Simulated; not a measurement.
# States layer by layer in WGe₂N₄ monolayer

The density of states of WGe₂N₄ monolayer, projected onto the atoms of each layer (PBE-D3(BJ), 18 × 18 k-points in the plane). Symbols along the top name the layers, the dashed line is the valence edge. The brightest or darkest 1 % of values share one colour.

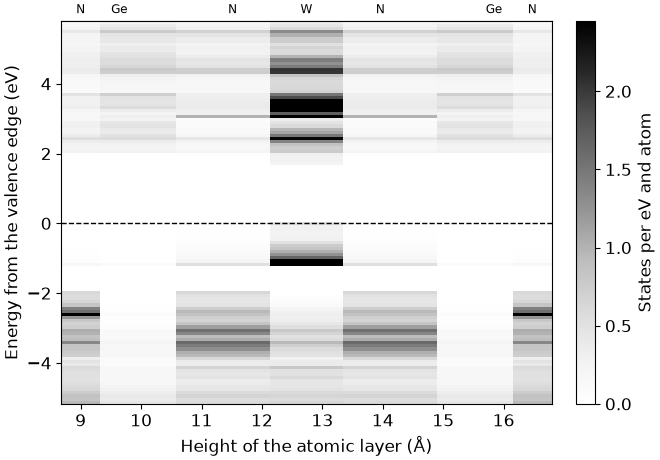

On this mesh of k-points the gap is 1.61 eV, and no layer has states in it. In the top 1 eV of the valence band the W layer at 12.7 Å has the most states per atom (0.66 per eV), in the lowest 1 eV of the conduction band the W layer at 12.7 Å (0.83). Spin–orbit coupling is left out. The sheet is a model: the run doesn't tell whether it can be made.

Values given without a source come from calculations.

Cost of the run (SCF, bands and DOS, PBE-D3(BJ), Ge2WN4, 7 atoms, k-mesh 18×18×1, cutoff 420 eV): 19 s of wall time on 2 threads of Intel Xeon 6975P-C (Granite Rapids), shared host.
